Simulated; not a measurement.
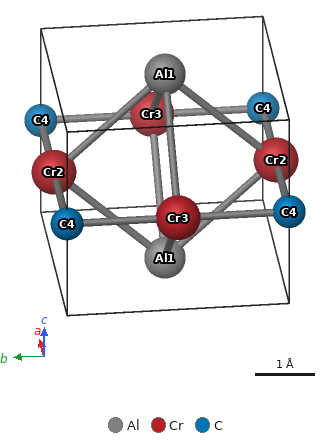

Figure 1. The structure (ball-and-stick view of the cell of the calculation, seen at an oblique angle; atoms are numbered from 1 in the order of the input). An atom can appear more than once, as a periodic image.

# Single-point calculation, with input and output: AlCr$_{2}$C

System: AlCr$_{2}$C (P4/mmm, 4 atoms in the cell).
Method: DFT, PBE, plane waves, norm-conserving potentials, no spin polarisation.

The structure was made by a generator, so it may or may not be a known phase. Figures and captions count atoms from 1; the log counts them from 0 in places.

## Output
```
Warning: basis.ecutwfc = 420 eV is below the records' recommended 1278.935154 eV, and the density's cutoff is lower with it unless basis.ecutrho_ratio is high enough to keep the records' density cutoff: compare with a run at a higher cutoff
Engine: dft, x86_64-unknown-linux-gnu
Pseudopotentials: kind: nc
Pseudopotential: Al, nc, valence charge 3, recommended cutoff 544.227725 eV (normal), Al.nc.paw
Pseudopotential: Cr, nc, valence charge 14, recommended cutoff 1278.935154 eV (normal), Cr.nc.paw
Pseudopotential: C, nc, valence charge 4, recommended cutoff 1115.666836 eV (normal), C.nc.paw
Functional definition: PBE
  parameter kappa = 0.804
  parameter beta = 0.06672455060314922
  exchange = pbe_x(kappa = kappa, mu = beta*pi^2/3)
  correlation = pbe_c(beta = beta)
Crystal: 4 atoms, lattice volume = 51.539 Å³
Basis set: ecut = 420 eV, 1003 PW (Γ), exchange–correlation on 54×54×48 points (8 copies of the dense FFT grid, shifted against one another)
Bands: 22, of which v1, the nominal top of the filled ones, is band 18 counted from 1 (17 counted from 0)
Symmetry: 16 space group operations
Space group: P4/mmm (ITA 123), of the structure as read, at distance tolerance 3.7e-5 Å
k-points: 224 of 2016
Non-local potential: Al, projectors of the file, l = 0: 2, l = 1: 2, l = 2: 2
Non-local potential: Cr, projectors of the file, l = 0: 2, l = 1: 2, l = 2: 2
Non-local potential: C, projectors of the file, l = 0: 2, l = 1: 2
Initial density: superposition of atomic densities (chi_scale 0.1, normalization cell, long waves kept (reshape's long-wave potential 0.01 eV rms))
Initial wavefunctions: pseudopotential atomic-orbital guess
Functional: x = pbe(κ = 0.804, μ = 0.2195149727645171), c = pbe(β = 0.06672455060314922)
SCF iter   1: F=—  HF=-5466.867885 eV  |F-HF|=—  |Δ(HF+E_count)|=         —  Δρ=4.72e-1  dr2=1.10e2  ethr=3.10e-3  ⟨swp⟩=6.0  Hψ=24633  notcnv=0
preconditioner: auto → Kerker (q_TF=auto, 2.558 Å⁻¹)  [metal: Δε(μ)=0.007 eV  Ē_g=8.796 eV  σ=0.100 eV  W_gap=0.04  n_scr=18 (ndim 8)  ℏωp=22.5 eV  f_vac=0.000  D(μ)=1.61/eV (n_scr^D=10)]
SCF iter   2: F=—  HF=-5432.990163 eV  |F-HF|=—  |Δ(HF+E_count)|=    3.39e1  Δρ=1.49e-1  dr2=8.04e0  ethr=3.10e-3  ⟨swp⟩=4.6  Hψ=16129  notcnv=0  defer=54
SCF iter   3: F=—  HF=-5430.766112 eV  |F-HF|=—  |Δ(HF+E_count)|=    2.22e0  Δρ=4.58e-2  dr2=5.78e-1  ethr=3.10e-3  ⟨swp⟩=4.2  Hψ=14115  notcnv=0  defer=27
SCF iter   4: F=—  HF=-5430.704900 eV  |F-HF|=—  |Δ(HF+E_count)|=   6.12e-2  Δρ=1.47e-2  dr2=9.63e-2  ethr=1.65e-3  ⟨swp⟩=2.7  Hψ=9890  notcnv=0  defer=24
SCF iter   5: F=—  HF=-5430.681514 eV  |F-HF|=—  |Δ(HF+E_count)|=   2.34e-2  Δρ=2.98e-3  dr2=3.96e-3  ethr=2.75e-4  ⟨swp⟩=2.5  Hψ=8600  notcnv=0  defer=23
SCF iter   6: F=—  HF=-5430.680821 eV  |F-HF|=—  |Δ(HF+E_count)|=   6.93e-4  Δρ=6.67e-4  dr2=3.29e-4  ethr=1.13e-5  ⟨swp⟩=2.4  Hψ=7801  notcnv=0  defer=23
SCF iter   7: F=—  HF=-5430.680780 eV  |F-HF|=—  |Δ(HF+E_count)|=   4.09e-5  Δρ=1.51e-4  dr2=1.36e-5  ethr=9.41e-7  ⟨swp⟩=2.0  Hψ=6667  notcnv=0  defer=23
SCF iter   8: F=—  HF=-5430.683231 eV  |F-HF|=—  |Δ(HF+E_count)|=   2.45e-3  Δρ=7.13e-5  dr2=1.91e-6  ethr=3.89e-8  ⟨swp⟩=2.0  Hψ=8152  notcnv=0  defer=23
SCF iter   9: F=—  HF=-5430.683232 eV  |F-HF|=—  |Δ(HF+E_count)|=   7.33e-7  Δρ=5.41e-5  dr2=1.48e-6  ethr=5.46e-9  ⟨swp⟩=2.0  Hψ=7124  notcnv=0  defer=23
SCF iter  10: F=-5430.683232 eV  HF=-5430.683232 eV  |F-HF|=1.33e-8  |Δ(HF+E_count)|=   3.37e-7  Δρ=9.73e-6  dr2=2.41e-8  ethr=2.86e-10  ⟨swp⟩=6.9  Hψ=26936  notcnv=0
SCF 1 converged in 10 iterations: F = -5430.683232 eV  dr2 = 2.41e-8
```

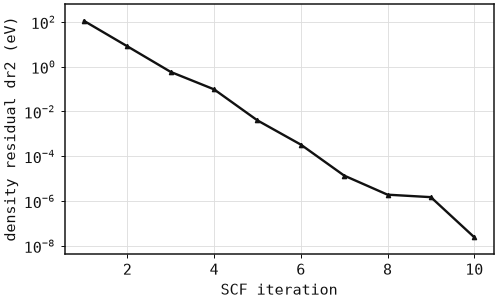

Figure 2. Convergence of the self-consistent field: density residual dr2 against the SCF iteration. The residual falls at every step.

```
SCF converged after 10 iterations
Free energy (F): -5430.683232 eV
Harris-Foulkes:  -5430.683232 eV  (|F-HF|=1.33e-8)
Internal energy: -5430.665951 eV  (E = F + TS)
E sigma→0 (E₀):  -5430.674592 eV
Entropy (-TS):   -0.017280 eV (-4.320 meV/atom)
Fermi energy:    12.712252 eV
--- Per-component energies (eV) ---
  E_band       = -572.857698
  E_kinetic    = 1961.198252
  E_local      = -4294.912285  (includes V_loc(G=0)·N_el)
  E_nonlocal   = -158.968871
  E_hartree    = 1379.462616
  E_xc         = -1250.342106
  E_vxc        = -839.095745  (∫ρ·V_xc dr)
  E_ewald      = -3067.103558
  E_smearing   = -0.017280  (= −TS)
  E_closure    = -0.000000  (closes the sum)
  Σ components = -5430.683232   (vs F -5430.683232, Δ=0.00e0)
--- Forces (eV/Å), atoms counted from 1 ---
  atom   1  Al    -0.00000000    -0.00000000    -0.00000000
  atom   2  Cr     0.00000000    -0.00000000    -0.00000000
  atom   3  Cr     0.00000000     0.00000000     0.00000000
  atom   4  C      0.00000000     0.00000000     0.00000000
  max |Σ_I F_I| component: 4.25e-28 eV/Å
--- Stress (GPa, compression-positive) ---
      -11.629833      -0.000000      -0.000000
       -0.000000     -11.629833      -0.000000
       -0.000000      -0.000000      -8.329945
  P = ⅓ Tr σ = -10.5299 GPa (-105.299 kbar)
--- Band table (eV; the first three rows and the last of 224) ---
  k-point 0: bands = ["-68.5911", "-68.3834", "-39.0626", "-38.7837", "-38.7837", "-38.7273", "-38.5654", "-38.5654", "-0.1334", "5.3506", "9.9349", "10.0128", "10.0746", "10.0746", "11.5548", "11.9463", "11.9463", "12.1800", "13.6657", "13.6657", "14.3701", "16.8167"]
  k-point 1: bands = ["-68.5725", "-68.3833", "-39.0438", "-38.7371", "-38.7371", "-38.7217", "-38.5558", "-38.5558", "-0.1083", "5.3845", "9.8475", "9.9444", "10.0986", "10.0986", "11.6875", "11.8847", "11.8847", "12.2584", "13.7231", "13.7231", "14.6458", "16.9490"]
  k-point 2: bands = ["-68.5384", "-68.4205", "-38.8721", "-38.8719", "-38.7174", "-38.7174", "-38.5713", "-38.5713", "-0.0199", "5.4821", "9.5559", "9.9819", "10.1321", "10.1321", "11.5468", "11.5468", "11.9528", "12.4101", "13.9360", "13.9360", "14.6767", "16.3781"]
  k-point 223: bands = ["-68.4869", "-68.4869", "-38.8970", "-38.8970", "-38.7983", "-38.6789", "-38.6647", "-38.5101", "2.8506", "6.4439", "6.4439", "7.7263", "7.7606", "10.1300", "11.7256", "11.7256", "11.8149", "11.8149", "13.9753", "13.9753", "14.0031", "14.3645"]
```

The run was set up as follows.

## The input
```yaml
crystal:
  lattice:
    - [3.8159271795, 0.0, 0.0]
    - [0.0, 3.8159271795, 0.0]
    - [0.0, 0.0, 3.5394241113]
  atoms:
    - { symbol: Al, position: [0.5, 0.5, 0.0] }
    - { symbol: Cr, position: [0.5, 0.0, 0.5] }
    - { symbol: Cr, position: [0.0, 0.5, 0.5] }
    - { symbol: C, position: [0.0, 0.0, 0.5] }
basis:
  ecutwfc: 420
kpoints:
  mp_grid: { grid: [12, 12, 14] }
hamiltonian:
  xc: pbe
  pseudopotentials: { kind: nc }
scf:
  occupations: { method: gaussian, width: 0.1 }
  algorithm: density_mixing
output:
  forces: true
  eigenvalues: true
  stress: true
```

Command:
```bash
dft run input.yaml --threads 1 --pin off --max-ram 2560MiB --backend cpu --events-out ev --progress --plain --runs-dir out
```

## Results in brief

```tsv
quantity	value
outcome	converged
space group (tolerance 0.01 Å)	P4/mmm (123)
electrons treated	35
free energy	−5430.6832 eV
Fermi energy	12.712 eV
gap on the k-point mesh	none (metallic)
pressure	−10.53 GPa
largest force (length of the vector)	under 0.001 eV/Å
hardware	1 thread of Intel Xeon @ 2.50GHz (Skylake/Cascade Lake), 189 GiB of memory available, shared host
wall time	29 s
peak memory	0.39 GiB
```

## Remarks

Settings chosen away from the usual ones: scf.algorithm set to density_mixing; hamiltonian.pseudopotentials set to {"kind": "nc"}. These settings are looser than, or depart from, a standard set-up, so the numbers are not reference values for this system. Warnings of the run: the cutoff is below the recommended one. The run has no spin polarisation, so a magnetic state may lie lower.
